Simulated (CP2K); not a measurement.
# MNDO run of [CH5B4]− ([closo-1-CB4 (H on C)]-)

Aim: the energy difference between two shapes of [CH5B4]− ([closo-1-CB4 (H on C)]-) at MNDO, from 2 runs. 

The results are computed with CP2K 2026.2.

6 further runs of the same task are left out: 2 that didn't finish, 4 set aside as unsound or not needed.

## (1) The structure to begin with

[CH5B4]−: 10 atoms, total charge -1, spin state singlet. The coordinates come from a GFN2-xTB relaxation.

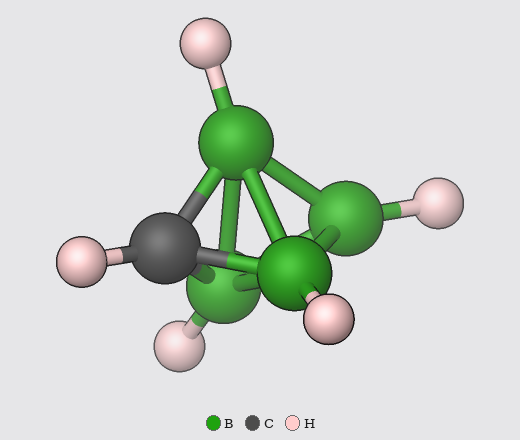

Viewed from a chosen angle; boron green, carbon dark grey, hydrogen pink.

## (2) Energy and gradient at MNDO

job.inp

```
&GLOBAL
   PROJECT job
   RUN_TYPE ENERGY_FORCE
   PRINT_LEVEL MEDIUM
&END GLOBAL
&FORCE_EVAL
   METHOD QS
   &DFT
      CHARGE -1
      MULTIPLICITY 1
      &QS
         METHOD MNDO
         EPS_DEFAULT 1.0E-10
         &SE
            &COULOMB
               CUTOFF [angstrom] 50
               RC_RANGE [angstrom] 0
            &END COULOMB
            &EXCHANGE
               CUTOFF [angstrom] 50
               RC_RANGE [angstrom] 0
            &END EXCHANGE
         &END SE
      &END QS
      &POISSON
         PERIODIC NONE
         POISSON_SOLVER ANALYTIC
      &END POISSON
      ! self-consistent field
      &SCF
         SCF_GUESS ATOMIC
         EPS_SCF 1.0E-06
         MAX_SCF 150
         ADDED_MOS 2
         &DIAGONALIZATION
            ALGORITHM STANDARD
         &END DIAGONALIZATION
         &MIXING
            METHOD DIRECT_P_MIXING
            ALPHA 0.4
         &END MIXING
      &END SCF
      ! extra output
      &PRINT
         &MOMENTS
            PERIODIC F
            REFERENCE COM
            MAX_MOMENT 1
         &END MOMENTS
         &MO ON
            ENERGIES T
            OCCUPATION_NUMBERS T
            NDIGITS 6
            &EACH
               QS_SCF 0
            &END EACH
            ADD_LAST NUMERIC
         &END MO
         &HIRSHFELD OFF
         &END HIRSHFELD
      &END PRINT
   &END DFT
   ! structure
   &SUBSYS
      ! vacuum box
      &CELL
         ABC [angstrom] 19.1 19.2 19.2
         PERIODIC NONE
      &END CELL
      &COORD
         B      0.112780     0.664670     0.831790
         B      0.655720    -0.840550    -0.106420
         C      0.672990     0.630970    -0.622240
         B     -0.760470    -0.712950     0.703820
         B     -0.805280     0.140250    -0.691830
         H      0.359240     1.517060     1.643920
         H      1.505020    -1.660450    -0.336350
         H      1.332440     1.249800    -1.232160
         H     -1.492730    -1.398030     1.381250
         H     -1.579710     0.409220    -1.571790
      &END COORD
      &TOPOLOGY
         &CENTER_COORDINATES
         &END CENTER_COORDINATES
      &END TOPOLOGY
   &END SUBSYS
   ! extra output
   &PRINT
      &FORCES ON
      &END FORCES
   &END PRINT
&END FORCE_EVAL
```

Started as:

```bash
$ OMP_NUM_THREADS=1 cp2k.psmp -i job.inp -o job.out
```

Log, cut to the lines that bear on the results:

```text
CP2K| version string:                                       CP2K version 2026.2
[...]
 GLOBAL| Method name                                                        CP2K
[...]
 GLOBAL| Run type                                                   ENERGY_FORCE
[...]
                             - Atoms:                                         10
[...]
                             - Spherical basis functions:                     25
[...]
 Number of electrons:                                                         22
[...]
     1 P_Mix/Diag. 0.40E+00    0.0     0.56310155       -10.2366173654 -1.02E+01
[...]
    16 DIIS/Diag.  0.14E-06    0.0     0.00000021       -17.6364691961 -5.30E-12
  *** SCF run converged in    16 steps ***
  Core-core repulsion energy [eV]:                           1206.08315851492125
  Core Hamiltonian energy [eV]:                              -717.18997685850684
  Two-electron integral energy [eV]:                        -1937.61182965414559
  Electronic energy [eV]:                                   -1685.99589168557941
  Total energy [eV]:                                         -479.91273317065827
  Atomic reference energy [eV]:                               479.54109300292964
  Heat of formation [kcal/mol]:                                -8.57022654317825
[...]
 SE_DIPOLE| Moment [Debye]         -1.29183566      -1.20892498       1.19616275
 SE_DIPOLE| Derivative [a.u.]       0.00000000       0.00000000       0.00000000
 ENERGY| Total FORCE_EVAL ( QS ) energy [hartree]            -17.636469196146034
 FORCES| Atomic forces [hartree/bohr]
 FORCES|   Atom     x               y               z               |f|
 FORCES|      1  7.11808527E-03  3.58967388E-02  4.25046982E-02   5.60882552E-02
 FORCES|      2  3.52297305E-02 -4.24858708E-02 -6.51155665E-03   5.55750259E-02
 FORCES|      3  1.17237399E-02  1.08312644E-02 -1.10808366E-02   1.94305766E-02
 FORCES|      4 -1.74787919E-02 -1.64604419E-02  1.61267702E-02   2.89227770E-02
 FORCES|      5 -4.08257566E-02  8.42407714E-03 -3.70847456E-02   5.57941380E-02
 FORCES|      6 -6.03157860E-03 -1.79689347E-02 -1.50300866E-02   2.41902059E-02
 FORCES|      7 -1.79106025E-02  1.51729262E-02  5.57886508E-03   2.41273933E-02
 FORCES|      8 -6.13853318E-03 -5.80375661E-03  5.66921680E-03   1.01737505E-02
 FORCES|      9  2.00861656E-02  1.87313654E-02 -1.85832616E-02   3.31610572E-02
 FORCES|     10  1.42275416E-02 -6.33736793E-03  1.84109369E-02   2.41153015E-02
 FORCES| Sum    -8.18789481E-16  3.60822483E-16  2.15105711E-16
 FORCES| Total atomic force                                       9.20260585E-16
[...]
```

It took 0.24 s on 1 thread of Arm Neoverse V2, shared host.

## (3) The distorted shape

gas.inp

```
&GLOBAL
  PROJECT gas
  RUN_TYPE ENERGY_FORCE
  PRINT_LEVEL MEDIUM
&END
&FORCE_EVAL
  METHOD QS
  &DFT
    CHARGE -1
    &QS
      METHOD MNDO
      EPS_DEFAULT 1.0E-10
      &SE
        &COULOMB
          CUTOFF [angstrom] 50
          RC_RANGE [angstrom] 0
        &END
        &EXCHANGE
          CUTOFF [angstrom] 50
          RC_RANGE [angstrom] 0
        &END
      &END
    &END
    &POISSON
      PERIODIC NONE
      POISSON_SOLVER ANALYTIC
    &END
    &SCF
      SCF_GUESS ATOMIC
      EPS_SCF 1.0E-06
      MAX_SCF 150
      ADDED_MOS 2
      &DIAGONALIZATION
        ALGORITHM STANDARD
      &END
      &MIXING
        METHOD DIRECT_P_MIXING
        ALPHA 0.4
      &END
    &END
    &PRINT
      &MOMENTS
        PERIODIC F
        REFERENCE COM
        MAX_MOMENT 1
      &END
      &MO ON
        ENERGIES T
        OCCUPATION_NUMBERS T
        NDIGITS 6
        &EACH
          QS_SCF 0
        &END
        ADD_LAST NUMERIC
      &END
      &HIRSHFELD OFF
      &END
    &END
  &END
  &SUBSYS
    &CELL
      ABC 19.1 19.1 19.2
      PERIODIC NONE
    &END
    &COORD
      B      0.138286     0.633108     0.855246
      B      0.667535    -0.824261    -0.106791
      C      0.676155     0.643935    -0.612690
      B     -0.763853    -0.708138     0.733060
      B     -0.802888     0.117552    -0.682945
      H      0.337184     1.496311     1.679248
      H      1.509614    -1.640226    -0.331610
      H      1.336294     1.270694    -1.260699
      H     -1.495680    -1.398350     1.409268
      H     -1.606334     0.368852    -1.549737
    &END
    &TOPOLOGY
      &CENTER_COORDINATES
      &END
    &END
  &END
  &PRINT
    &FORCES ON
    &END
  &END
&END
```

Started as:

```bash
$ OMP_NUM_THREADS=1 cp2k.psmp -i gas.inp > gas.out 2>&1
```

Log, cut to the lines that bear on the results:

```text
CP2K| version string:                                       CP2K version 2026.2
[...]
 GLOBAL| Method name                                                        CP2K
[...]
 GLOBAL| Run type                                                   ENERGY_FORCE
[...]
                             - Atoms:                                         10
[...]
                             - Spherical basis functions:                     25
[...]
 Number of electrons:                                                         22
[...]
     1 P_Mix/Diag. 0.40E+00    0.0     0.56871335       -10.2571558261 -1.03E+01
[...]
    16 DIIS/Diag.  0.14E-06    0.0     0.00000019       -17.6333330142 -5.06E-12
  *** SCF run converged in    16 steps ***
  Core-core repulsion energy [eV]:                           1203.46813580679304
  Core Hamiltonian energy [eV]:                              -716.57662890630218
  Two-electron integral energy [eV]:                        -1933.43780044027858
  Electronic energy [eV]:                                   -1683.29552912644158
  Total energy [eV]:                                         -479.82739331964837
  Atomic reference energy [eV]:                               479.54109300292964
  Heat of formation [kcal/mol]:                                -6.60224267107412
[...]
 SE_DIPOLE| Moment [Debye]         -1.25323731      -1.14426442       1.22172346
 SE_DIPOLE| Derivative [a.u.]       0.00000000       0.00000000       0.00000000
 ENERGY| Total FORCE_EVAL ( QS ) energy [hartree]            -17.633333014191468
[...]
```

Wall time 0.24 s (1 thread of Arm Neoverse V2, shared host).

## (4) What came out

At MNDO:

```
                                                  quantity          value
                                 first shape: total energy   -17.63647 Eh
                                  first shape: HOMO energy       -4.82 eV
                                  first shape: LUMO energy        6.18 eV
                                first shape: HOMO–LUMO gap       11.01 eV
    first shape: heat of formation at this unrelaxed shape  -8.6 kcal/mol
                     first shape: largest force on an atom     2.884 eV/Å
                             distorted shape: total energy   -17.63333 Eh
                              distorted shape: HOMO energy       -4.67 eV
                              distorted shape: LUMO energy        6.16 eV
                            distorted shape: HOMO–LUMO gap       10.84 eV
distorted shape: heat of formation at this unrelaxed shape  -6.6 kcal/mol
                 distorted shape: largest force on an atom     3.353 eV/Å
                    energy change with the atoms displaced       0.085 eV
```

What this shows: With the atoms displaced the energy rises by 0.09 eV (2.0 kcal/mol). The first shape isn't relaxed at this level, so the change isn't measured from a minimum. The largest force (first shape) is 2.88 eV/Å: the shape isn't a stationary point for this species at this level.
